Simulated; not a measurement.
MgNi2Se3: geometry relaxation (part 1 of 4)

The run: geometry relaxation of MgNi2Se3 (I4/mmm, 6 atoms in the cell). Method and program: DFT PBE, scalar-relativistic, plane waves, PAW, spin-polarised.

The structure was made by a generator, so it may or may not be a known phase.

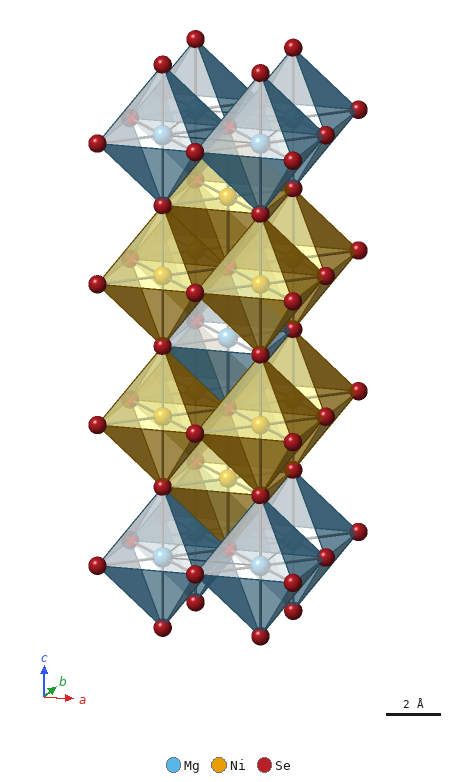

**Figure 1.** The structure as given in the input (polyhedral view of the cell 2 times as large as that of the calculation, set on its symmetry axes, seen slightly off an axis; polyhedra are completed across the faces of the cell). An atom can appear more than once, as a periodic image.

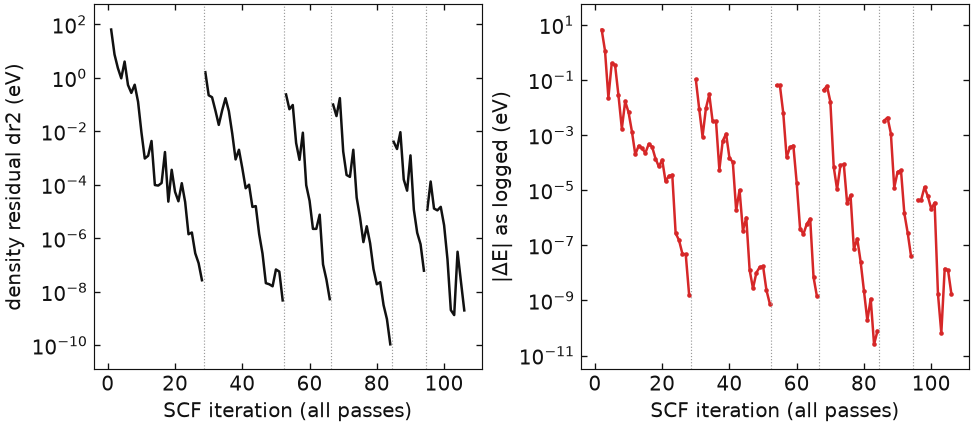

**Figure 2.** Convergence of the self-consistent field: density residual dr2 and size of the energy change against the SCF iteration. The dotted lines part the SCF passes of the relaxation: geometry steps, rejected trials and re-solves on a re-selected basis. The 6 passes take 10 to 28 iterations each, 106 in all.

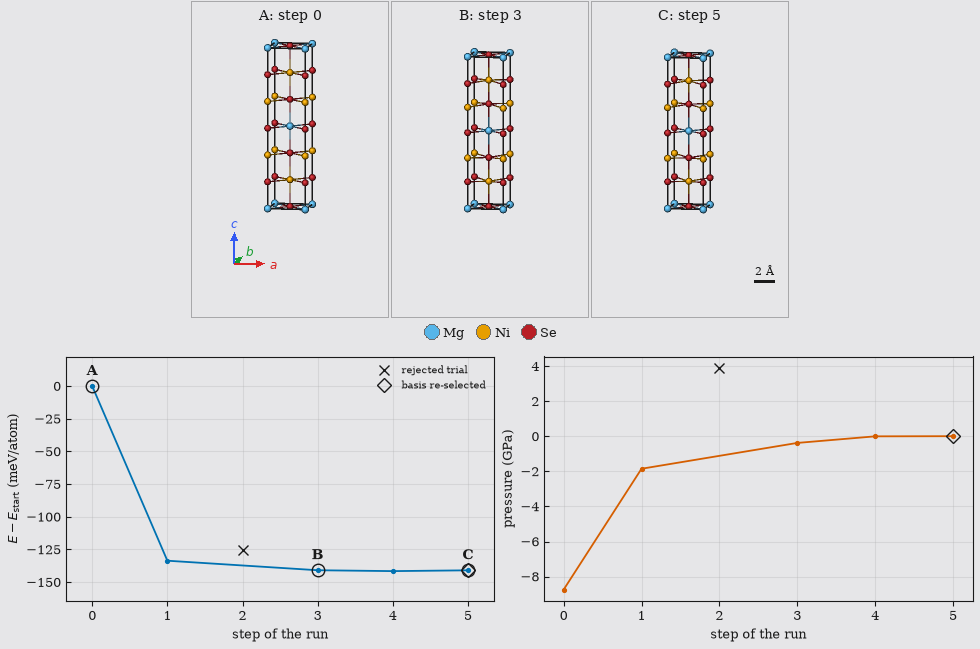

**Figure 3.** Frames of the relaxation (ball-and-stick view of the cell 2 times as large as that of the calculation, set on its symmetry axes, seen slightly off an axis) above the curves, on which the letters mark them (the first geometry is step 0 here and step 1 in the log).

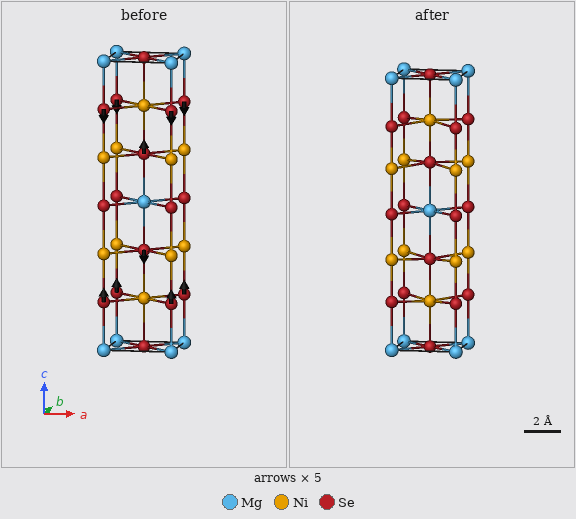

**Figure 4.** Before (left) and after (right) the relaxation, at one scale (ball-and-stick view of the cell 2 times as large as that of the calculation, set on its symmetry axes, seen slightly off an axis). The black arrows give the displacements (without the part carried along by the change of the cell), magnified 5 times. The largest moves relative to the cell, 0.17 Å, are those of Se4 and Se5. By element the largest moves are Se 0.17 Å, Ni 0.01 Å. Mg stays in place. The volume changes by −15.3 %, with a = b 3.859 → 3.661 Å (−5.1 %), c 16.370 → 15.407 Å (−5.9 %). Among the contacts that change: Ni2–Se5 2.728 → 2.391 Å, Ni2–Se6 2.728 → 2.579 Å, Mg1–Se6 2.728 → 2.589 Å, Ni2–Se4 2.728 → 2.594 Å. Among the angles that change: Se4–Ni2–Se4 180.0° → 173.2°, Ni2–Se4–Ni2 180.0° → 173.2°, Se4–Ni2–Se5 90.0° → 86.6°. The space group stays I4/mmm (No. 139). The energy falls by 142 meV per atom in 4 geometry steps. Largest force component: 0.71 eV/Å at the start, 0.012 eV/Å at the end. Pressure: −8.75 GPa at the start and 0.01 GPa at the end. The line search rejected the trial step at point 2 (counted from 0) and went back. A last SCF at the same geometry on a re-selected plane-wave basis shifts the energy by +0.6 meV per atom. (Atoms are counted from 1 in the order of the input.)

The input that produced these results follows, with the program's output.

**The input**
```yaml
crystal:
  lattice:
    - [-1.92926391, 1.92926391, 8.18517354]
    - [1.92926391, -1.92926391, 8.18517354]
    - [1.92926391, 1.92926391, -8.18517354]
  atoms:
    - { symbol: Mg, position: [0.0, 0.0, 0.0] }
    - { symbol: Ni, position: [0.66666667, 0.66666667, 0.0], spin: -2.0 }
    - { symbol: Ni, position: [0.33333333, 0.33333333, 0.0], spin: 2.0 }
    - { symbol: Se, position: [0.16666667, 0.16666667, 0.0] }
    - { symbol: Se, position: [0.83333333, 0.83333333, 0.0] }
    - { symbol: Se, position: [0.5, 0.5, 0.0] }
basis:
  ecutwfc: 420
kpoints:
  mp_grid: { grid: [6, 6, 6] }
hamiltonian:
  xc: pbe
scf:
  occupations: { method: gaussian, width: 0.1 }
  lower_state_search: "off"
output:
  forces: true
  stress: true
  eigenvalues: true
  populations: true
magnetization:
  spin_polarized: true
relax:
  adjacent_minimum: "off"
  f_tol: 0.04
  max_steps: 70
  cell: { stress_tol: 0.4 }
```

Launch command:
```bash
dft run input.yaml --threads 1 --pin off --max-ram 2560MiB --backend cpu --events-out ev --progress --plain --runs-dir out
```

**Log**
```
basis.fft_grid_basis auto: the FFT boxes are laid along the combinations [[1, 0, 1], [0, 1, 1], [0, 0, 1]] of the cell's own vectors, 3.859, 3.859 and 8.628 Å long. The dense box has 27×27×60 points. Along the cell's own vectors, as sized, it would have 60×60×60, 4.94 times as many. Of the 8 symmetry operations that the crystal satisfies within crystal.symmetry.tolerance (time reversal apart; of a slab, those that keep its plane) the dense box along the cell's own vectors carries 8, and the one as laid loses 6 of those. basis.fft_grid_basis: typed keeps the cell's own vectors: state it where this run's energies or levels are differenced outside the engine with another run's, or held beside a run that keeps those vectors.
Engine: dft, x86_64-unknown-linux-gnu
Pseudopotentials: kind: paw
Pseudopotential: Mg, paw, valence charge 10, recommended cutoff 420 eV (normal), Mg.paw
Pseudopotential: Ni, paw, valence charge 18, recommended cutoff 420 eV (normal), Ni.paw
Pseudopotential: Se, paw, valence charge 16, recommended cutoff 420 eV (normal), Se.paw
Functional definition: PBE
  parameter kappa = 0.804
  parameter beta = 0.06672455060314922
  exchange = pbe_x(kappa = kappa, mu = beta*pi^2/3)
  correlation = pbe_c(beta = beta)
Crystal: 6 atoms, lattice volume = 121.863 Å³
Basis set: ecut = 420 eV, 2431 PW (Γ), FFT grids on a1+a3, a2+a3, a3, exchange–correlation on 54×54×120 points (8 copies of the dense FFT grid, shifted against one another)
Bands: 59, of which v1, the nominal top of the filled ones, is band 47 counted from 1 (46 counted from 0)
Symmetry: 8 space group operations
Space group: I4mm (ITA 107), of the structure as read, at distance tolerance 5.0e-5 Å
Magnetic group: BNS 139.533 (UNI 1193), of the structure as read, at distance tolerance 5.0e-5 Å
k-points: 30 of 216 (time reversal used)
Non-local potential: Mg, projectors of the file, l = 0: 3, l = 1: 2, l = 2: 1
Non-local potential: Ni, projectors of the file, l = 0: 3, l = 1: 2, l = 2: 3, l = 3: 1
Non-local potential: Se, projectors of the file, l = 0: 2, l = 1: 2, l = 2: 3, l = 3: 1
PAW form: soft (Blöchl's): semilocal exchange-correlation on the pseudo side does not see the compensation charge
PAW one-centre angular grid: Mg, 110 points (default); XC on 64 Gauss nodes
PAW one-centre angular grid: Ni, 590 points (default); XC on 64 Gauss nodes
PAW one-centre angular grid: Se, 590 points (default); XC on 64 Gauss nodes
Initial density: superposition of atomic densities (chi_scale 0.1, normalization cell, long waves kept (reshape's long-wave potential 0.31 eV rms))
Starting moments: Σ|m| = 4 μB on 2 of 6 sites
Starting magnetic order: antiferromagnet; an inversion exchanges its spin sublattices: spin-degenerate at every k-point
Initial wavefunctions: pseudopotential atomic-orbital guess
Functional: x = pbe(κ = 0.804, μ = 0.2195149727645171), c = pbe(β = 0.06672455060314922)
```

The PBE cell relaxation behind this (6 atoms in its input) needed 15 min of wall time on one thread of Intel Xeon at 2.5 GHz (Skylake/Cascade Lake), with a peak memory of 0.64 GiB. The host was shared, and the program was a development build.
